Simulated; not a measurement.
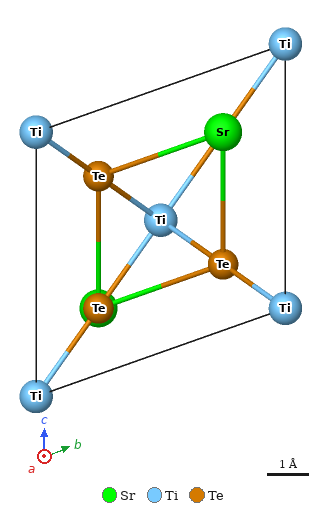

A crystal of SrTiTe3 (built on the CsInF3-225 type type), before the relaxation. A ball-and-stick model of the cell of the calculation, seen along the a axis.

The calculation used DFT, r2SCAN+rVV10, plane waves, PAW.

Input
```yaml
crystal:
  lattice:
    - [0.0, 5.3612879308, 5.3612879308]
    - [5.3612879308, 0.0, 5.3612879308]
    - [5.3612879308, 5.3612879308, 0.0]
  atoms:
    - { symbol: Sr, position: [0.25, 0.25, 0.25] }
    - { symbol: Sr, position: [0.75, 0.75, 0.75] }
    - { symbol: Ti, position: [0.5, 0.5, 0.5] }
    - { symbol: Ti, position: [0.0, 0.0, 0.0] }
    - { symbol: Te, position: [0.25002626, 0.25002626, 0.74997374] }
    - { symbol: Te, position: [0.25002626, 0.74997374, 0.74997374] }
    - { symbol: Te, position: [0.74997374, 0.74997374, 0.25002626] }
    - { symbol: Te, position: [0.25002626, 0.74997374, 0.25002626] }
    - { symbol: Te, position: [0.74997374, 0.25002626, 0.74997374] }
    - { symbol: Te, position: [0.74997374, 0.25002626, 0.25002626] }
kpoints:
  mp_grid: { grid: [4, 4, 4] }
hamiltonian:
  xc: r2scan
  dispersion: rvv10
scf:
  occupations: { method: fermi_dirac, width: 0.03 }
relax:
  f_tol: 0.01
  cell: {}
  max_steps: 120
output:
  write_density: true
  write_potential: true
  elf: true
  volumetric_format: npy
```

Command:
```bash
dft run input.yaml --threads 4 --pin off --max-ram 4608MiB --backend cpu --events-out ev --progress --plain --runs-dir out
```

Where does the relaxation end?

Over 2 accepted moves (3 points after the start) the energy falls by 4.1 meV per atom. Largest force component: 0.0055 eV/Å at the start, 0.0021 eV/Å at the end. The pressure goes from 1.52 to −0.02 GPa. At 1 point the geometry stayed and the basis and grid were re-selected for the new cell (energy shift of 0.2 meV per atom at most each time). No atom moves by more than 0.005 Å relative to the cell. Cell: a = b = c 7.582 → 7.655 Å (+1.0 %). Volume +2.9 %. Among the contacts that change: Sr1–Te10 3.791 → 3.827 Å, Ti3–Te10 2.680 → 2.706 Å. The space group stays Pm-3m (No. 221). Cost: 72 s on 4 threads of Arm Neoverse V1, on a shared host, peak memory 2.1 GiB.

History of the run:

```csv
step,"E − E(0), meV/atom","largest force component, eV/Å","pressure, GPa","volume, Å³/atom",note
0,0.00,0.0055,1.52,30.820,
1,-3.32,0.0076,-0.53,32.041,
2,-3.94,0.0021,-0.02,31.716,
3,-4.10,0.0021,-0.02,31.716,"same geometry, new basis"
```

The structure at the end:

```
CELL_PARAMETERS angstrom
0.00000 5.41272 5.41272
5.41272 0.00000 5.41272
5.41272 5.41272 0.00000
ATOMIC_POSITIONS crystal
Sr 0.25000 0.25000 0.25000
Sr 0.75000 0.75000 0.75000
Ti 0.50000 0.50000 0.50000
Ti 0.00000 0.00000 0.00000
Te 0.25001 0.25001 0.74999
Te 0.25001 0.74999 0.74999
Te 0.74999 0.74999 0.25001
Te 0.25001 0.74999 0.25001
Te 0.74999 0.25001 0.74999
Te 0.74999 0.25001 0.25001
```

After the run, drawn alike:

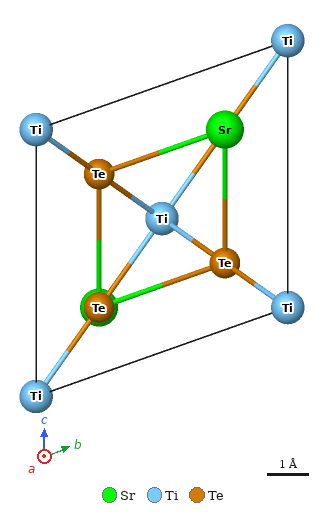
